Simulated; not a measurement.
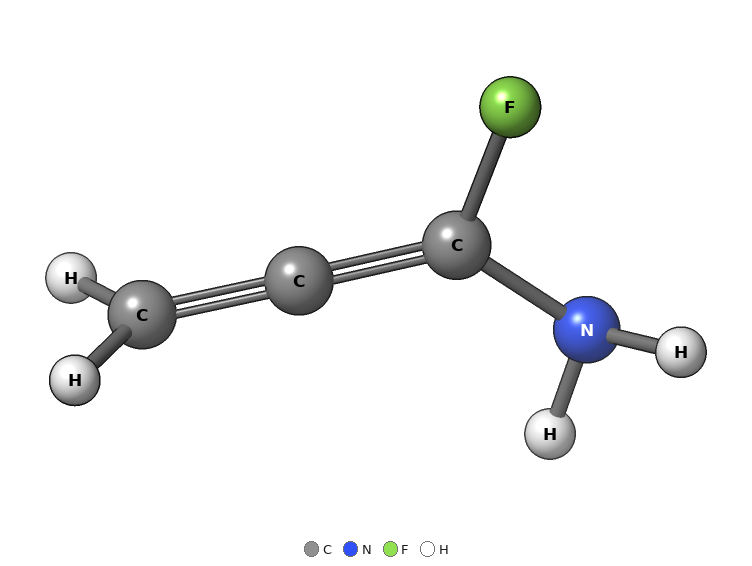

The picture shows the input geometry.

The calculation was set up as follows.

```yaml
crystal:
  periodic: [false, false, false]
  atoms:
    - {symbol: C, position_ang: [-0.342349, 1.405457, -1.193901]}
    - {symbol: C, position_ang: [0.123579, 0.531980, -0.350076]}
    - {symbol: C, position_ang: [0.586188, -0.402055, 0.436020]}
    - {symbol: N, position_ang: [-0.053991, -1.541668, 0.888064]}
    - {symbol: F, position_ang: [1.857444, -0.361737, 0.868983]}
    - {symbol: H, position_ang: [-0.760054, 2.355034, -0.865465]}
    - {symbol: H, position_ang: [-0.328552, 1.229357, -2.268145]}
    - {symbol: H, position_ang: [0.017718, -1.664261, 1.890251]}
    - {symbol: H, position_ang: [-1.011585, -1.598307, 0.577169]}
basis:
  gaussian: {orbitals: "6-31G*"}
hamiltonian: {xc: {name: PBE}, dispersion: d3bjatm}
md: {timestep: 2 fs, n_steps: 20, ensemble: nvt_langevin, temperature: 1500, initial_velocities: maxwell_boltzmann, friction: 0.01, seed: 180}
```

Command:

```sh
dft run in.yaml --threads 2 --pin off --events-out ev --progress --plain --max-ram 4352MiB
```

Output (its end):

```
mean field -7371.52165169 eV, -270.8984241029 hartree, gradient 1.5e-5 eV, S^2 0.000000; 1 other end points of the search recorded, 0 dependent functions left out
the calculation of the forces begins
reference -7371.52167325 eV, -270.8984248950 hartree; 19, 19 occupied and 64, 64 virtual orbitals, 973 factors
md step    20: t =    40.00 fs  T =  1080.3 K  F+E_penalty+E_count = -7371.66820069 eV  E_kin = 1.256768 eV  (51 SCF iters, 5 dispersion substeps)
Total energy: -7371.66822224 eV, -270.9038104713 hartree
Atom 0 at    -0.345665     1.174923    -1.486908 Å, force    -3.704819     3.810357    -1.216318 eV/Å
Atom 1 at     0.268718     0.448737    -0.655744 Å, force     2.276732    -3.190334     4.285866 eV/Å
Atom 2 at     0.671633    -0.386673     0.353365 Å, force     0.683329     1.498302    -1.873379 eV/Å
Atom 3 at    -0.088775    -1.421930     0.837946 Å, force     0.131101    -2.772177    -0.661753 eV/Å
Atom 4 at     1.970606    -0.300940     0.910822 Å, force    -1.492172     0.085101    -0.617206 eV/Å
Atom 5 at    -1.218834     1.962967    -1.285327 Å, force     1.682413    -1.277150     0.445985 eV/Å
Atom 6 at    -0.226052     1.226731    -2.539720 Å, force     0.594264    -0.595194    -1.475164 eV/Å
Atom 7 at    -1.005905    -1.180041     1.151647 Å, force    -0.847991     0.500009     0.220558 eV/Å
Atom 8 at    -0.174340    -2.368574     0.309100 Å, force     0.677143     1.941088     0.891412 eV/Å
Dipole moment:    -0.551335    -0.192546    -0.201377 e Å
```

The run converged.

Time and hardware: the run behind this (9 atoms in its input) needed 27 s of wall time on 2 threads of Arm Neoverse V1. The host was shared, so the time is rough. The program was a development build.
